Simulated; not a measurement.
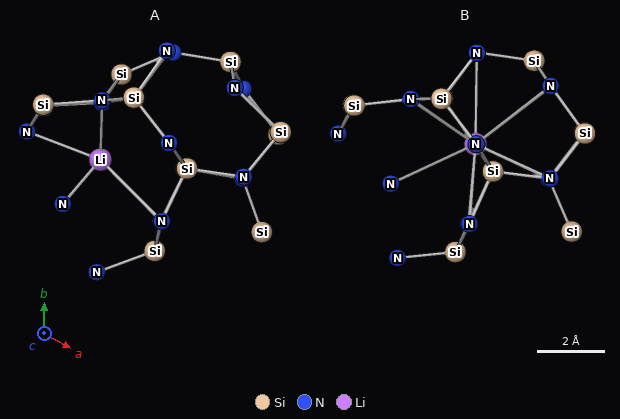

Two geometries of a defect cell of composition Si18N24Li (cell charge +1), drawn at one scale. One is the start of a relaxation, the other its converged end. A ball-and-stick model of the atoms within 4.2 Å of the atom that moves most (axes of the cell of the calculation, reduced to other axes (origin shifted)), seen along the c axis. Lengths and directions refer to the drawn axes.

Computed with an electronic-structure code, DFT, PBEsol, PAW, plane waves. (plane-wave cutoff 420 eV; k-point mesh 1 × 1 × 1; mesh shifted by (0.25, 0.25, 0.25); no spin polarisation; atoms relaxed in a fixed cell; force threshold 0.03 eV/Å; at most 80 steps)

**Which one is relaxed?**

Structure A is the relaxed one. The Li atom moves most: 2.03 Å along [−3 −2 0]. By element the largest moves are Li 2.03 Å, N 0.98 Å, Si 0.80 Å. The lattice vectors keep their values. Among the contacts that change: Li–N 3.217 → 5.096 Å, Li–N 4.160 → 2.379 Å, Li–N 2.877 → 4.646 Å, Li–N 2.883 → 4.527 Å. New bonds form: Li–N (4.16 → 2.38 Å), N–Si (2.41 → 1.71 Å), N–Si (2.72 → 1.84 Å), N–Si (3.12 → 1.81 Å). Bond angles that change, for instance: Si–N–Si 118.2° → 147.5°, Si–N–Si 121.3° → 94.4°, N–Si–N 106.2° → 88.5°. The energy falls by 14.975 eV per cell of the calculation in 17 accepted moves (18 points after the start). The largest force component goes from 7.2 to 0.029 eV/Å. 1 step only repeated the SCF at the same geometry.

Limits of the set-up: the periodic images lie only 7.6 Å apart, so the values are limited by the cell's size; the cell is charged, on a uniform background, and energies carry no finite-size correction.

Time and hardware: a run of the calculation behind this (43 atoms in its input, 3 SCF iterations) took 13 s on one NVIDIA GB300 GPU, with 8 threads of Arm Neoverse V2. Launch command: `dft run in.yaml --threads 8 --pin off --max-ram 118750MiB --runs-dir r --events-out ev --progress --plain --backend cuda --devices 0,`. The host was shared, so the time is rough. The program was a development build.
